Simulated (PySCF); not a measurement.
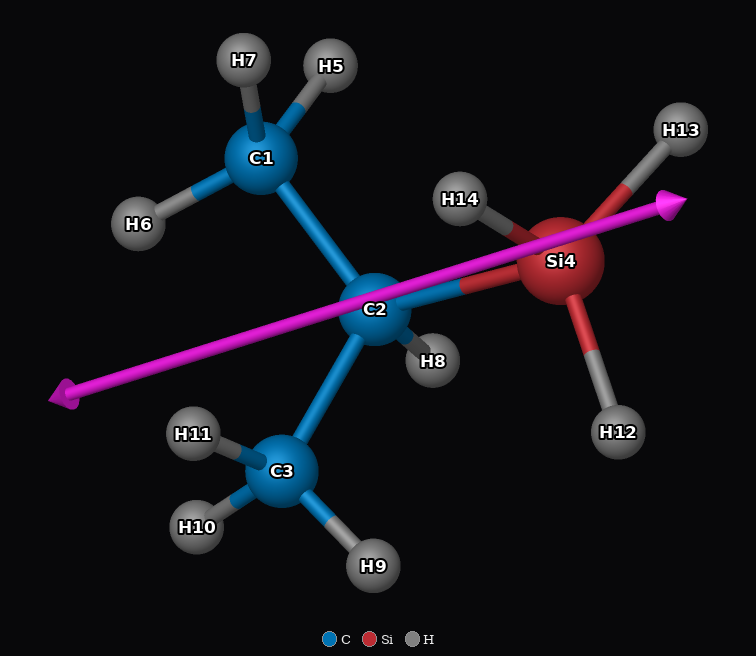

The double arrow shows the direction of the transition dipole to excited singlet state 4 (its length means nothing). Geometry: a distorted geometry made from a computed GFN2-xTB structure, not a minimum. Method: TDDFT PBE0/def2-SVPD, vertical, gas phase, core orbitals frozen in the response (PySCF 2.14.0).

How is the transition polarised?

Answer. Nearly parallel to the C2–Si4 bond.

Where does the transition lie, and how strong is it?

Answer. 7.90 eV (157 nm), oscillator strength 0.23, mainly HOMO → LUMO+2 (weight 0.82); transition dipole 2.77 D.

Time and hardware: the TDDFT PBE0/def2-SVPD run behind this (14 atoms in its input) needed 15 s on one thread (processor not recorded).
